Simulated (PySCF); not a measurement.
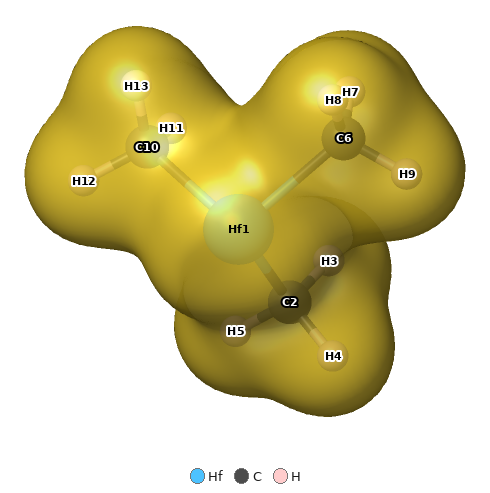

C3H9Hf (charge +1). Isosurface of the electron density at 0.05 e/Å³ (yellow), seen at a tilt.

Core potentials replace the inner electrons of Hf.

Theory: RKS PBE0, Hf def2-SVP with ECP60, C def2-SVP, H def2-SVP; non-relativistic Hamiltonian with scalar-relativistic core potentials where named; density fitting (PySCF).

```yaml
atoms:
  - { symbol: Hf, position_ang: [0.0000, 0.0000, 0.9433] }
  - { symbol: C, position_ang: [1.8909, -0.0523, -0.0549] }
  - { symbol: H, position_ang: [1.8038, 0.2438, -1.1154] }
  - { symbol: H, position_ang: [2.6054, 0.6407, 0.4316] }
  - { symbol: H, position_ang: [2.3125, -1.0750, -0.0200] }
  - { symbol: C, position_ang: [-0.9002, 1.6638, -0.0549] }
  - { symbol: H, position_ang: [-1.1131, 1.4403, -1.1154] }
  - { symbol: H, position_ang: [-1.8575, 1.9360, 0.4316] }
  - { symbol: H, position_ang: [-0.2253, 2.5402, -0.0200] }
  - { symbol: C, position_ang: [-0.9908, -1.6114, -0.0549] }
  - { symbol: H, position_ang: [-0.6908, -1.6841, -1.1154] }
  - { symbol: H, position_ang: [-0.7479, -2.5767, 0.4316] }
  - { symbol: H, position_ang: [-2.0872, -1.4652, -0.0200] }
```

What does this surface tell about the bonding?

At this value the surface is in one piece. It bridges the sampled C–Hf (2.14 Å) and C–H (1.10 Å) contacts, where the density stays above the isovalue. On the grid the lowest density along these lines, outside the cores, is 0.84 e/Å³ (C–Hf, 2.14 Å) and 1.7 e/Å³ (C–H, 1.10 Å).

The PySCF run behind this (13 atoms in its input) needed 23 s of wall time on 2 threads of Arm Neoverse V2. The host was shared with other jobs.
